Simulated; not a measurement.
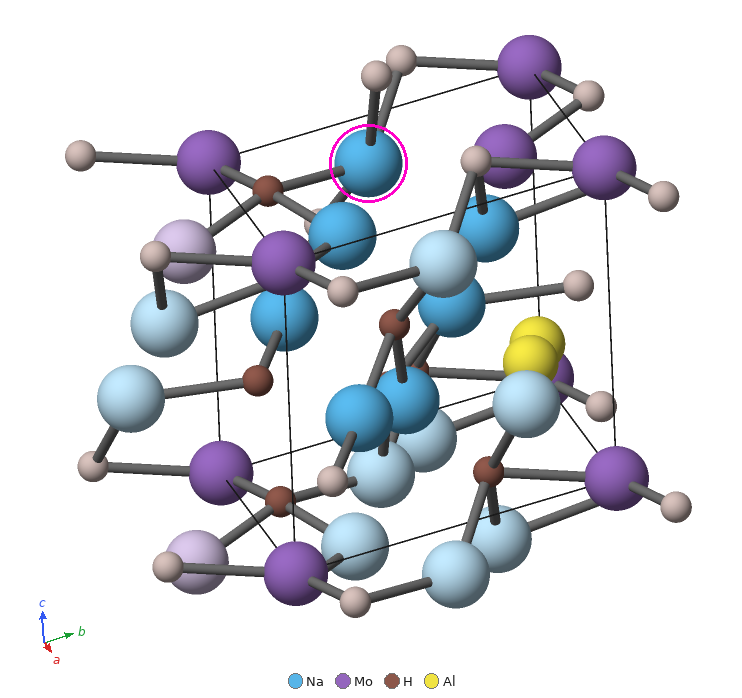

Crystal structure, ball-and-stick style, seen slightly off an axis. Atoms at the boundary of the simulation cell (the box) are drawn once for each face, edge or corner they touch. Bonds that leave the box are completed with the atoms at their other ends, in fainter colours.

The box has a = 8.14 Å, b = 6.47 Å, c = 5.96 Å, α = 76.03°, β = 103.21°, γ = 91.38°.

Bonds shown: Al–Al up to 2.92 Å, H–Mo up to 2.51 Å, H–Na up to 2.66 Å (cut-off distances).

The composition is Na3AlMoH3.

> How many atoms is each element bonded to?

Going by the bonds shown, the numbers of neighbours are Na 2 to 4 (mean 2.5), Al 1, Mo 1 to 3 (mean 2.0) and H 2 to 4 (mean 3.2). Some metal-metal contacts may not be counted.

> What element is marked by the ring, and how is it coordinated?

It is a sodium atom, bonded to four H at about 2.3 to 2.6 Å.

> Does this cell show the order of a crystal?

No. The atoms show no order inside the cell (space group P1); it is a periodic model of a disordered solid.

Origin: a made-up disordered cell; unrelaxed. It was the input of a calculation with the program.

At this level of theory the cell isn't at rest (force components up to 1.3 eV/Å), so its distances can differ from those at equilibrium, the more so the softer the solid.

Cost: the run behind this (16 atoms in its input) took 1.9 min of wall time on 2 threads (processor not recorded). The program was a development build.
